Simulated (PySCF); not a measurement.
Consider C$_{5}$H$_{7}$NO (charge +1, doublet).

```xyz
14

N     2.4687   -0.7006    0.4533
C     1.7679    0.1531   -0.0760
C     0.3432    0.4504    0.4993
C    -0.4557   -0.7908    0.6668
C    -1.5745   -0.6753   -0.0650
C    -1.5764    0.6474   -0.7265
O    -0.3971    1.2891   -0.3172
H     3.4012   -0.9898    0.1952
H     1.9862    0.8018   -0.9277
H     0.5841    0.9645    1.4464
H    -0.1191   -1.6197    1.2597
H    -2.3713   -1.3876   -0.1682
H    -2.4414    1.2664   -0.4351
H    -1.6166    0.5907   -1.8270
```

Geometry: GFN2-xTB.

Computed with UKS B3LYP, pcH-1 on C H N O, non-relativistic, mean-field spin-orbit, GIAO (PySCF).

What can the converged electron density, electron localisation function and spin density tell about the bonding?

Answer. C–C (1.34 Å): ρ at the midpoint is about 2.3 e/Å³; the ELF peaks at about 0.95 between the atoms; a short, multiple covalent bond.
C–O (1.38 Å): ρ is about 2.2 e/Å³ halfway, with its minimum of 1.9 e/Å³ about 0.5 Å from C; the ELF peaks at about 0.90 between the atoms: a polar covalent bond.
C–C (1.48 Å): the density is about 1.8 e/Å³ at the midpoint; the ELF peaks at about 0.95 between the atoms (a covalent bond).
C–H (1.07 Å): the density is about 2.1 e/Å³ at the midpoint; the ELF climbs to about 1 towards the hydrogen, as it does in any bond to H (an ordinary covalent bond to hydrogen).
The unpaired spin (1 electron) lies mostly on N1 (about 0.2), O7 (about 0.2), C5 (about 0.1), C4 (about 0.1), C2 (about 0.1) and C3 (about 0.1), in electrons by Hirshfeld's partition.

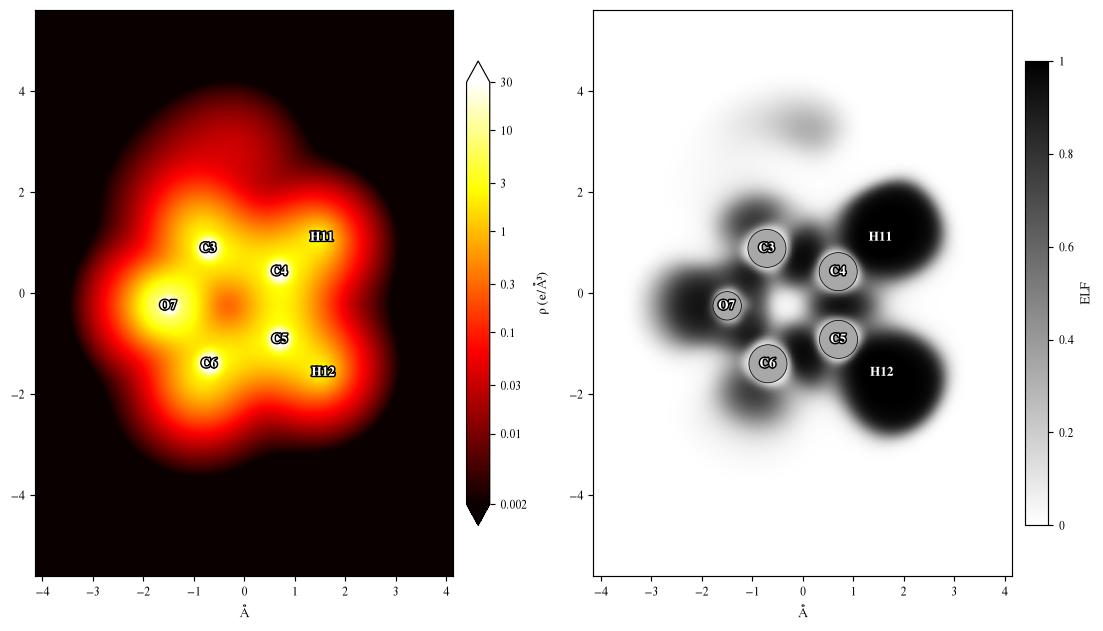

Computed electron density and electron localisation function on the plane of atoms C3, C4 and C5, in this order. Grey discs cover the atomic cores in the ELF map. 

Run time: the PySCF run behind this (14 atoms in its input) needed 43 s of wall time on one thread of Arm Neoverse V2, with a peak memory of 0.98 GiB. The host was shared with other jobs, which can slow a run.
